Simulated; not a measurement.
## The 1T-ZrSSe bilayer (AA) between two gates

How do the bands of the 1T-ZrSSe bilayer (AA) follow a displacement field between two gates?

Program: an electronic-structure code. Level of theory: plane-wave DFT, PBE-D3(BJ), built-in PAW. Results are calculated unless marked as measured.

**1. Starting point**

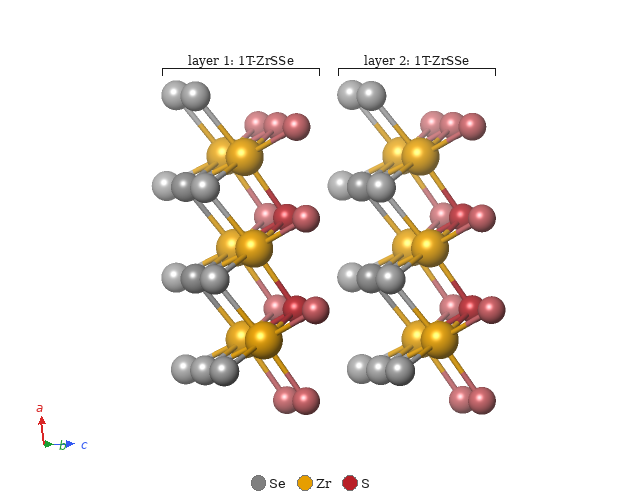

The cell as given, from the side, with the c axis across the page (selenium grey, zirconium orange, sulfur red). 2×1×1 cells are drawn. Some periodic images of atoms are drawn too.

The cell holds 6 atoms: 2 Se, 2 Zr and 2 S. Its edges and angles: a = 3.740 Å, b = 3.740 Å, c = 50.355 Å, α = 90.0°, β = 90.0°, γ = 120.0°. Regions: layer 1: 1T-ZrSSe, 3 atoms (1 Se, 1 Zr and 1 S); layer 2: 1T-ZrSSe, 3 atoms (1 Se, 1 Zr and 1 S). Vacuum lies along c.

**2. Relaxing the slab**

The starting cell is a guess, so the in-plane lattice and the atoms are relaxed first, with the slab cut off from its images along the normal.

Input file input.yaml:

```yaml
crystal:
  lattice:
    - [3.74, 0.0, 0.0]
    - [-1.87, 3.2389350102, 0.0]
    - [0.0, 0.0, 50.3545155593]
  atoms:
    - { symbol: Se, position: [0.6666666667, 0.3333333333, 0.4041345602] }
    - { symbol: Zr, position: [0.0, 0.0, 0.4393782857] }
    - { symbol: S, position: [0.3333333333, 0.6666666667, 0.469714732] }
    - { symbol: Se, position: [0.6666666667, 0.3333333333, 0.530285268] }
    - { symbol: Zr, position: [0.0, 0.0, 0.5655289935] }
    - { symbol: S, position: [0.3333333333, 0.6666666667, 0.5958654398] }
  periodic: [true, true, false]
kpoints:
  mp_grid: { grid: [12, 12, 1] }
hamiltonian:
  xc: pbe
  dispersion: d3bj
scf:
  occupations: { method: fermi_dirac, width: 0.05 }
  convergence: { dr2_threshold: 1.0e-09 }
relax:
  f_tol: 0.004
  max_steps: 90
  cell: {}
output:
  write_potential: true
  write_density: true
  volumetric_format: npy
```

Command:

```sh
$ dft run input.yaml --threads 4 --pin off --max-ram 8192MiB --backend cpu --events-out ev --progress --plain --runs-dir out
```

Numbers of over 12 decimals in the logs are rounded to 6 here.

What it wrote:

```text
Warning: relax.cell: scf.convergence.dr2_threshold = 1e-9 eV is looser than the 1.55319706994e-10 eV advised for a relaxation that steers and ends on the stress (1e-10 eV for each atom of the cell: 6, times the square of relax.cell.stress_2d_tol = 0.05 N/m over 19.7 Å (the atoms' height at the walk's start and 5 Å past either face), 2.544e-2 GPa, over a crystal's default 0.05). What an SCF threshold leaves in a stress goes as its square root, and in the free energy as the threshold itself, and one threshold admits the most on a small cell: [figures from the program's tests cut] Set scf.convergence.dr2_threshold to 1.55319706994e-10 eV or tighter. [rest of the remark cut]
Engine: dft, x86_64-unknown-linux-gnu
Pseudopotentials: kind: paw
Pseudopotential: Se, paw, valence charge 16, recommended cutoff 420 eV (normal), Se.paw
Pseudopotential: Zr, paw, valence charge 12, recommended cutoff 420 eV (normal), Zr.paw
Pseudopotential: S, paw, valence charge 6, recommended cutoff 420 eV (normal), S.paw
Functional definition: PBE
  parameter kappa = 0.804
  parameter beta = 0.066725
  exchange = pbe_x(kappa = kappa, mu = beta*pi^2/3)
  correlation = pbe_c(beta = beta)
Crystal: 6 atoms, lattice volume = 609.975 Å³
Basis set: ecut = 420 eV, 11965 PW (Γ), exchange–correlation on 50×50×720 points (8 copies of the dense FFT grid, shifted against one another)
Bands: 41, of which v1, the nominal top of the filled ones, is band 34 counted from 1 (33 counted from 0)
Symmetry: 6 space group operations
Space group: P3m1 (ITA 156), of the structure as read, at distance tolerance 8.5e-5 Å
k-points: 19 of 144 (time reversal used)
Non-local potential: Se, projectors of the file, l = 0: 2, l = 1: 2, l = 2: 3, l = 3: 1
Non-local potential: Zr, projectors of the file, l = 0: 3, l = 1: 2, l = 2: 2, l = 3: 2
Non-local potential: S, projectors of the file, l = 0: 2, l = 1: 2, l = 2: 2
PAW form: soft (Blöchl's): semilocal exchange-correlation on the pseudo side does not see the compensation charge
PAW one-centre angular grid: Se, 590 points (default); XC on 64 Gauss nodes
PAW one-centre angular grid: Zr, 590 points (default); XC on 64 Gauss nodes
PAW one-centre angular grid: S, 110 points (default); XC on 64 Gauss nodes
Initial density: superposition of atomic densities (neutral atoms: chi_scale 0, normalization atom), corrected by the library's trained network
Initial wavefunctions: pseudopotential atomic-orbital guess
Functional: x = pbe(κ = 0.804, μ = 0.219515), c = pbe(β = 0.066725)
SCF iter   1: F=—  HF=-21120.110615 eV  |F-HF|=—  |Δ(HF+E_count)|=         —  Δρ=9.43e-4  dr2=4.80e-2  ethr=1.77e-3  ⟨swp⟩=11.8  Hψ=4202  notcnv=0  defer=4
preconditioner: auto → LDOS  [insulator: Δε(μ)=0.235 eV  Ē_g=6.974 eV  σ=0.050 eV  W_gap=0.81  n_scr=30 (ndim 8)  ℏωp=8.5 eV  f_vac=0.737  D(μ)=0.15/eV (n_scr^D=2)  ε∞_Penn≈2.5  β→1.0]
SCF iter   2: F=—  HF=-21120.140833 eV  |F-HF|=—  |Δ(HF+E_count)|=   3.02e-2  Δρ=2.34e-3  dr2=3.56e-1  ethr=7.06e-5  ⟨swp⟩=3.8  Hψ=1836  notcnv=0  defer=16
SCF iter   3: F=—  HF=-21120.109477 eV  |F-HF|=—  |Δ(HF+E_count)|=   3.14e-2  Δρ=7.58e-4  dr2=2.41e-2  ethr=7.06e-5  ⟨swp⟩=3.3  Hψ=1375  notcnv=0  defer=16
SCF iter   4: F=—  HF=-21120.106495 eV  |F-HF|=—  |Δ(HF+E_count)|=   2.98e-3  Δρ=1.39e-4  dr2=9.54e-4  ethr=3.54e-5  ⟨swp⟩=2.5  Hψ=1101  notcnv=0  defer=16
SCF iter   5: F=—  HF=-21120.106616 eV  |F-HF|=—  |Δ(HF+E_count)|=   1.21e-4  Δρ=8.44e-5  dr2=2.57e-4  ethr=1.40e-6  ⟨swp⟩=3.0  Hψ=1226  notcnv=0  defer=16
SCF iter   6: F=—  HF=-21120.106609 eV  |F-HF|=—  |Δ(HF+E_count)|=   7.12e-6  Δρ=2.93e-5  dr2=1.77e-5  ethr=3.78e-7  ⟨swp⟩=2.9  Hψ=1141  notcnv=0  defer=16
SCF iter   7: F=—  HF=-21120.106579 eV  |F-HF|=—  |Δ(HF+E_count)|=   2.98e-5  Δρ=1.18e-5  dr2=2.91e-6  ethr=2.60e-8  ⟨swp⟩=3.3  Hψ=1311  notcnv=0  defer=16
SCF iter   8: F=—  HF=-21120.106635 eV  |F-HF|=—  |Δ(HF+E_count)|=   5.57e-5  Δρ=5.36e-6  dr2=8.85e-7  ethr=4.28e-9  ⟨swp⟩=3.3  Hψ=1548  notcnv=0  defer=16
SCF iter   9: F=—  HF=-21120.106635 eV  |F-HF|=—  |Δ(HF+E_count)|=   1.33e-7  Δρ=2.30e-6  dr2=1.42e-7  ethr=1.30e-9  ⟨swp⟩=2.5  Hψ=1099  notcnv=0  defer=16
SCF iter  10: F=—  HF=-21120.106635 eV  |F-HF|=—  |Δ(HF+E_count)|=   2.10e-7  Δρ=1.09e-6  dr2=8.65e-8  ethr=2.09e-10  ⟨swp⟩=2.9  Hψ=1537  notcnv=0  defer=16
SCF iter  11: F=—  HF=-21120.106635 eV  |F-HF|=—  |Δ(HF+E_count)|=   1.76e-8  Δρ=6.69e-7  dr2=3.39e-9  ethr=1.27e-10  ⟨swp⟩=2.5  Hψ=1005  notcnv=0  defer=16
SCF iter  12: F=—  HF=-21120.106635 eV  |F-HF|=—  |Δ(HF+E_count)|=   3.00e-8  Δρ=1.93e-7  dr2=2.03e-9  ethr=1.47e-12  ⟨swp⟩=11.9  Hψ=5757  notcnv=0
SCF iter  13: F=-21120.106635 eV  HF=-21120.106635 eV  |F-HF|=1.75e-10  |Δ(HF+E_count)|=  4.15e-10  Δρ=8.68e-8  dr2=2.53e-10  ethr=1.47e-12  ⟨swp⟩=7.6  Hψ=4773  notcnv=0
SCF 1 converged in 13 iterations: F = -21120.106635 eV  dr2 = 2.53e-10
  greatest PAW one-centre occupation: 1.000 electrons in one spin orbital (limit 2), on the Se atom at site 3 (counted from 0), in its partial waves of l = 2
relax step   1: F+E_penalty+E_count = -21120.10663479 eV  Δ(F+E_penalty+E_count) = +0.000e0 eV  max|allowed force component| = 1.393e0 eV/Å  Δτ_max = 0.0000 Å  P = -7.673 N/m  Ω = 609.975 Å³  fix = [c, alpha, beta]  reactions: c -0.000 N/m  (13 SCF iters, accepted)
Crystal: 6 atoms, lattice volume = 600.105 Å³
Basis set: ecut = 420 eV, 11809 PW (Γ), exchange–correlation on 50×50×720 points (8 copies of the dense FFT grid, shifted against one another)
Initial density: handed on by an earlier stage of this run
Initial wavefunctions: those handed on with the density
iter 1 solved again at ethr=8.03e-4 eV; its pass at ethr=3.10e-3 eV (dr2=5.46e-1 eV) is discarded
SCF iter   1: F=—  HF=-21120.573326 eV  |F-HF|=—  |Δ(HF+E_count)|=         —  Δρ=5.07e-3  dr2=6.01e-1  ethr=8.03e-4  ⟨swp⟩=2.0  Hψ=5287  notcnv=0
eigensolver tolerance schedule calibrated: the retry pair's looser diagonalisation under-reported the residual by θ = 0.09 (0.16/decade); ethr = c·dr2/N_el runs at the constant in force after the calibration composes with the one it found (an armed cap, an earlier calibration), c = 4.1e-2
preconditioner: auto → Resta (q_TF=auto, 1.898 Å⁻¹)  ε∞=2.4  [insulator: Δε(μ)=0.634 eV  Ē_g=7.323 eV  σ=0.050 eV  W_gap=1.00  n_scr=30 (ndim 8)  ℏωp=8.6 eV  f_vac=0.745  D(μ)=0.00/eV (n_scr^D=0)  ε∞_Penn≈2.4  vacuum switching on, ρ_ref=3.9e-3 e/Å³]
SCF iter   2: F=—  HF=-21120.475142 eV  |F-HF|=—  |Δ(HF+E_count)|=   9.82e-2  Δρ=2.96e-3  dr2=1.13e-1  ethr=3.64e-4  ⟨swp⟩=6.6  Hψ=1698  notcnv=0  defer=1
[...]
SCF iter   7: F=—  HF=-21120.552669 eV  |F-HF|=—  |Δ(HF+E_count)|=   2.45e-5  Δρ=4.32e-5  dr2=1.83e-5  ethr=4.74e-7  ⟨swp⟩=2.3  Hψ=943  notcnv=0  defer=11
SCF iter   8: F=—  HF=-21120.552664 eV  |F-HF|=—  |Δ(HF+E_count)|=   4.46e-6  Δρ=8.76e-6  dr2=6.81e-7  ethr=2.69e-8  ⟨swp⟩=3.1  Hψ=1379  notcnv=0  defer=11
SCF iter   9: F=—  HF=-21120.552716 eV  |F-HF|=—  |Δ(HF+E_count)|=   5.12e-5  Δρ=2.98e-6  dr2=9.35e-8  ethr=1.00e-9  ⟨swp⟩=3.0  Hψ=1595  notcnv=0  defer=11
SCF iter  10: F=—  HF=-21120.552716 eV  |F-HF|=—  |Δ(HF+E_count)|=   4.68e-8  Δρ=1.59e-6  dr2=4.63e-8  ethr=1.37e-10  ⟨swp⟩=3.1  Hψ=1440  notcnv=0  defer=11
SCF iter  11: F=—  HF=-21120.552716 eV  |F-HF|=—  |Δ(HF+E_count)|=  5.68e-10  Δρ=4.26e-7  dr2=1.23e-9  ethr=6.81e-11  ⟨swp⟩=2.6  Hψ=1127  notcnv=0  defer=11
SCF iter  12: F=-21120.552716 eV  HF=-21120.552716 eV  |F-HF|=1.56e-10  |Δ(HF+E_count)|=   2.78e-9  Δρ=1.77e-7  dr2=7.90e-10  ethr=1.47e-12  ⟨swp⟩=11.2  Hψ=5621  notcnv=0
SCF 3 converged in 12 iterations: F = -21120.552716 eV  dr2 = 7.90e-10
relax step   3: F+E_penalty+E_count = -21120.55271563 eV  Δ(F+E_penalty+E_count) = -1.015e-1 eV  max|allowed force component| = 7.582e-2 eV/Å  Δτ_max = 0.1904 Å  P = -0.667 N/m  Ω = 597.338 Å³  energy of the carried Pulay correction = +2.552e-4 eV  fix = [c, alpha, beta]  reactions: c -0.000 N/m  (12 SCF iters, accepted)
[...]
relax step   4: F+E_penalty+E_count = -21120.54529560 eV  Δ(F+E_penalty+E_count) = +7.420e-3 eV  max|allowed force component| = 1.746e-1 eV/Å  Δτ_max = 0.1929 Å  P = +0.072 N/m  Ω = 594.122 Å³  energy of the carried Pulay correction = +3.210e-4 eV  fix = [c, alpha, beta]  (13 SCF iters, rejected (line search))
[...]
relax step   5: F+E_penalty+E_count = -21120.55911282 eV  Δ(F+E_penalty+E_count) = -6.397e-3 eV  max|allowed force component| = 2.384e-2 eV/Å  Δτ_max = 0.0432 Å  P = -0.178 N/m  Ω = 595.613 Å³  energy of the carried Pulay correction = +2.904e-4 eV  fix = [c, alpha, beta]  reactions: c -0.000 N/m  (12 SCF iters, accepted)
[...]
relax step   6: F+E_penalty+E_count = -21120.56169716 eV  Δ(F+E_penalty+E_count) = -2.584e-3 eV  max|allowed force component| = 5.922e-3 eV/Å  Δτ_max = 0.0466 Å  P = +0.022 N/m  Ω = 594.483 Å³  energy of the carried Pulay correction = +3.136e-4 eV  fix = [c, alpha, beta]  reactions: c +0.000 N/m  (12 SCF iters, accepted)
[...]
relax step   7: F+E_penalty+E_count = -21120.56170642 eV  Δ(F+E_penalty+E_count) = -9.260e-6 eV  max|allowed force component| = 2.064e-3 eV/Å  Δτ_max = 0.0038 Å  P = -0.020 N/m  Ω = 594.977 Å³  energy of the carried Pulay correction = +3.034e-4 eV  fix = [c, alpha, beta]  reactions: c -0.000 N/m  (8 SCF iters, accepted)
Initial wavefunctions: pseudopotential atomic-orbital guess (no wavefunctions were taken with the density)
iter 1 solved again at ethr=7.28e-8 eV; its pass at ethr=3.10e-3 eV (dr2=4.95e-5 eV) is discarded
SCF iter   1: F=—  HF=-21120.561265 eV  |F-HF|=—  |Δ(HF+E_count)|=         —  Δρ=1.06e-5  dr2=8.44e-8  ethr=7.28e-8  ⟨swp⟩=5.6  Hψ=7951  notcnv=0
SCF iter   2: F=—  HF=-21120.561361 eV  |F-HF|=—  |Δ(HF+E_count)|=   9.64e-5  Δρ=5.47e-6  dr2=3.43e-8  ethr=1.24e-10  ⟨swp⟩=4.3  Hψ=2205  notcnv=0
SCF iter   3: F=—  HF=-21120.561361 eV  |F-HF|=—  |Δ(HF+E_count)|=   6.33e-8  Δρ=2.09e-6  dr2=7.60e-8  ethr=5.04e-11  ⟨swp⟩=3.3  Hψ=1512  notcnv=0
SCF iter   4: F=—  HF=-21120.561361 eV  |F-HF|=—  |Δ(HF+E_count)|=   2.86e-9  Δρ=1.06e-6  dr2=6.61e-9  ethr=5.04e-11  ⟨swp⟩=2.4  Hψ=1012  notcnv=0
SCF iter   5: F=-21120.561361 eV  HF=-21120.561361 eV  |F-HF|=8.73e-10  |Δ(HF+E_count)|=   1.47e-9  Δρ=3.88e-7  dr2=4.09e-10  ethr=1.47e-12  ⟨swp⟩=13.8  Hψ=6599  notcnv=0
SCF 8 converged in 5 iterations: F = -21120.561361 eV  dr2 = 4.09e-10
relax step   8: F+E_penalty+E_count = -21120.56136121 eV  Δ(F+E_penalty+E_count) = +3.452e-4 eV  max|allowed force component| = 2.085e-3 eV/Å  Δτ_max = 0.0000 Å  P = -0.019 N/m  Ω = 594.977 Å³  fix = [c, alpha, beta]  reactions: c -0.000 N/m  stress off target by 1.87e-2 N/m on what of the cell is left free  SCF on the basis re-selected at this cell (its energy is not comparable with the rows above)  (5 SCF iters)
basis re-selected at this cell: Δ(F+E_penalty+E_count) = +3.452e-4 eV, ΔP = +0.002 N/m vs the last step (what re-selecting the basis moved, of the pressure what is left beyond the Pulay correction that the steps carried, after the strain that the cell walked since its last selection, with what the two solves' SCF thresholds leave and, on support functions, any second-order correction that the steps lacked; it is no m [...]
WARN: The output density's exchange-correlation potential varies sharply where the density is thin. Do not read a vacuum level from v_tot or v_xc, or from such a field of the output density. On a cell that repeats whose density bears no net charge and no dipole along the vacuum's axis use v_es (v_loc + v_h of the components); under efield.dipole_correction with no amplitude use v_es + v_field, which holds any externa [...]
SCF converged after 5 iterations
Free energy (F): -21120.561361 eV
Harris-Foulkes:  -21120.561361 eV  (|F-HF|=8.73e-10)
Internal energy: -21120.561181 eV  (E = F + TS)
E sigma→0 (E₀):  -21120.561271 eV
Entropy (-TS):   -0.000180 eV (-0.030 meV/atom)
Fermi energy:    -5.519822 eV
--- Per-component energies (eV) ---
  E_band       = -2008.395075
  E_kinetic    = 1117.905083
  E_local      = -322063.589675  (includes V_loc(G=0)·N_el)
  E_nonlocal   = -979.300239
  E_hartree    = 160201.150717
  E_xc         = -728.400960
  E_vxc        = -756.060846  (∫ρ·V_xc dr)
  E_paw        = -10929.195738  (= ΣΔE_a)
  E_vpaw       = 270.350414  (= ΣTr[D̂ρ^β])
  E_aug_tail   = -0.001127  (compensation charges beyond the density's cutoff)
  E_ewald      = 152262.779799
  E_disp       = -1.909041  (pairwise vdW)
  E_smearing   = -0.000180  (= −TS)
  E_closure    = 0.000000  (closes the sum)
  Σ components = -21120.561361   (vs F -21120.561361, Δ=0.00e0)
--- Forces (eV/Å), atoms counted from 1 ---
  atom   1  Se     0.00000000     0.00000000    -0.00161033
  atom   2  Zr     0.00000000    -0.00000000     0.00208374
  atom   3  S      0.00000000    -0.00000000    -0.00002542
  atom   4  Se     0.00000000     0.00000000    -0.00206470
  atom   5  Zr     0.00000000    -0.00000000     0.00196015
  atom   6  S      0.00000000    -0.00000000    -0.00035189
  max |Σ_I F_I| component: 8.45e-6 eV/Å
--- 2D stress c σ (N/m, compression-positive) ---
       -0.018686      -0.000000      -0.000000
        0.000000      -0.018686      -0.000000
       -0.000000      -0.000000      -0.000000
  P = ½ c Tr σ = -0.0187 N/m
--- Band table (eV; the first three rows and the last of 19) ---
  k-point 0: bands = [... 30 lower, -5.8720, -5.8720, -5.7590, -5.7590, -4.5592, -4.5592, -4.5343, -4.5343, ... 3 higher]
  k-point 1: bands = [... 30 lower, -6.3566, -6.2093, -6.1160, -5.9918, -4.4895, -4.4591, -4.2855, -4.2572, ... 3 higher]
  k-point 2: bands = [... 30 lower, -6.7905, -6.5092, -6.3754, -6.2638, -4.5833, -4.5704, -3.7992, -3.7798, ... 3 higher]
  k-point 18: bands = [... 30 lower, -7.9234, -7.8883, -7.8174, -7.6251, -3.7738, -3.7469, -3.3978, -3.2336, ... 3 higher]
  the weakly bound empty levels are not read free of the cell's end (no_gap_told)
--- Relaxed structure (7 steps of the walk, 6 accepted, 1 SCFs on fresh bases) ---
  F+E_penalty+E_count = -21120.56136121 eV   max|allowed force component| = 2.085e-3 eV/Å   (the final SCF, on the basis selected at the relaxed cell)
  cell:  # Å, volume = 594.9765 Å³
    - [3.693732, 0.0, 0]
    - [-1.846866, 3.198866, 0]
    - [0, 0, 50.3545155593]
  atoms:
    - { symbol: Se, position: [0.666667, 0.333333, 0.411033] }
    - { symbol: Zr, position: [7.618831592532117e-18, 0, 0.443792] }
    - { symbol: S, position: [0.333333, 0.666667, 0.471652] }
    - { symbol: Se, position: [0.666667, 0.333333, 0.528387] }
    - { symbol: Zr, position: [-7.702697260729847e-18, 0, 0.561066] }
    - { symbol: S, position: [0.333333, 0.666667, 0.588977] }
```

Run time: 60 s. Hardware: 4 threads of Intel Xeon 6975P-C (Granite Rapids), shared host; peak memory 1.2 GiB; 3.8 min of CPU time.

The steps of the relaxation:

```csv
step,energy less that of the first step (eV),largest force component (eV/Å),volume (Å³)
1,0.0000,1.3932,609.98
2,-0.3446,0.7177,600.11
3,-0.4461,0.0758,597.34
4,-0.4387,0.1746,594.12
5,-0.4525,0.0238,595.61
6,-0.4551,0.0059,594.48
7,-0.4551,0.0021,594.98
8*,-0.4547,0.0021,594.98
```

Relaxation steps marked * repeat the geometry before them on a plane-wave basis chosen anew for their cell, so energy and pressure can jump there. Relaxation step 4 was tried and not accepted.

Forces are held to the 6 operations that the run works with; a distortion that breaks them can't arise in this run.

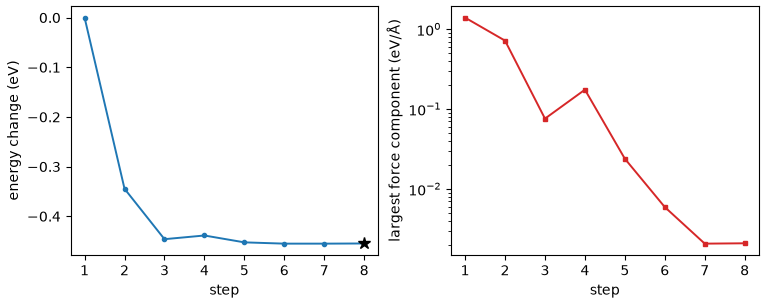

Energy and largest force along the relaxation. Stars mark steps on a basis chosen anew.

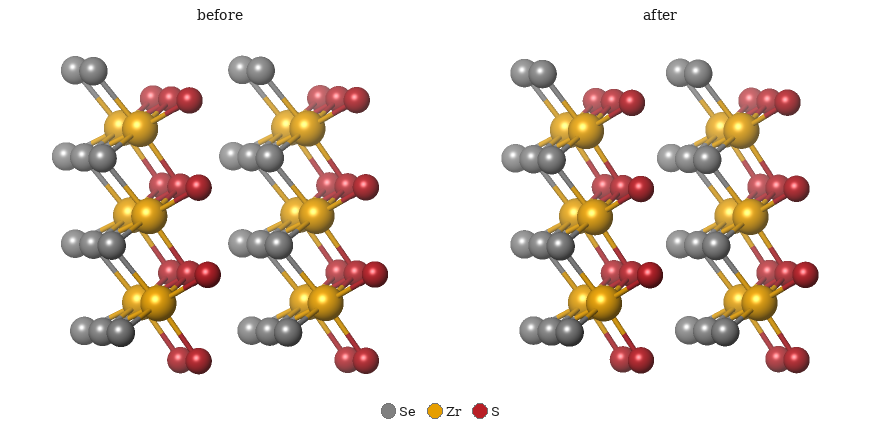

The structure before and after the relaxation, drawn at the same scale.

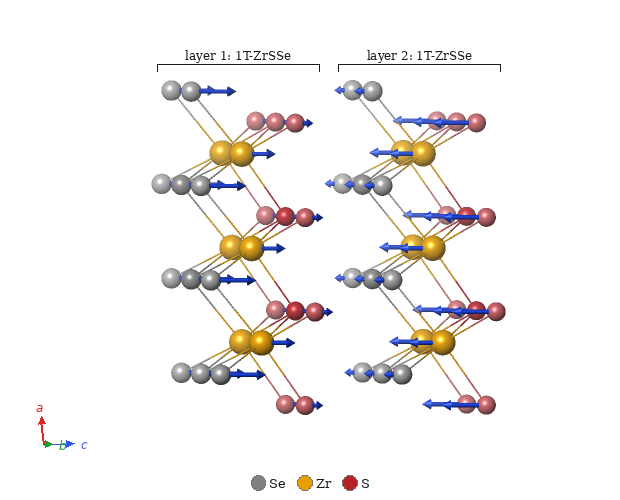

Displacements in the relaxation, exaggerated, measured against the changing cell; the longest in the cell stands for 0.35 Å. 2×1×1 cells are drawn. Some periodic images of atoms are drawn too.

| cell as run | before | after | change |
| --- | --- | --- | --- |
| a (Å) | 3.740 | 3.694 | -1.2 % |
| b (Å) | 3.740 | 3.694 | -1.2 % |

The atoms that moved most (Å, along periodic axes as changes of fractional coordinates times the final cell, across vacuum about the mean position):

| atom | dx | dy | dz | length |
| --- | --- | --- | --- | --- |
| Se1 | 0.000 | 0.000 | 0.347 | 0.347 |
| S6 | 0.000 | 0.000 | -0.347 | 0.347 |
| Zr5 | 0.000 | 0.000 | -0.225 | 0.225 |
| Zr2 | 0.000 | 0.000 | 0.222 | 0.222 |
| S3 | 0.000 | 0.000 | 0.098 | 0.098 |
| Se4 | 0.000 | 0.000 | -0.096 | 0.096 |

Final coordinates:

```xyz
6
Lattice="3.6937 0.0000 0.0000 -1.8469 3.1989 0.0000 0.0000 0.0000 50.3545" Properties=species:S:1:pos:R:3
Se    1.8469    1.0663   20.6974
Zr    0.0000    0.0000   22.3470
S     0.0000    2.1326   23.7498
Se    1.8469    1.0663   26.6066
Zr    0.0000    0.0000   28.2522
S     0.0000    2.1326   29.6577
```

This step gave:

- energy at zero smearing: -21120.5613 eV

The lattice constant a goes from 3.740 to 3.694 Å.

[end of part 1 of 3]

[Logs are printed without paths, hosts, clocks, repeated set-up lines and the standing remarks that a program may print on its own settings, such as how far it seeks lower states.]

[Hosts, paths, dates, database ids (printed as entryN), source tags and the programs' standing remarks are cut or masked in the printed files.]

[Maps of the electrostatic potential energy from the program leave out the sawtooth potential of an applied field or a dipole correction, so their vacuum need not be flat; planar profiles and work functions include it.]
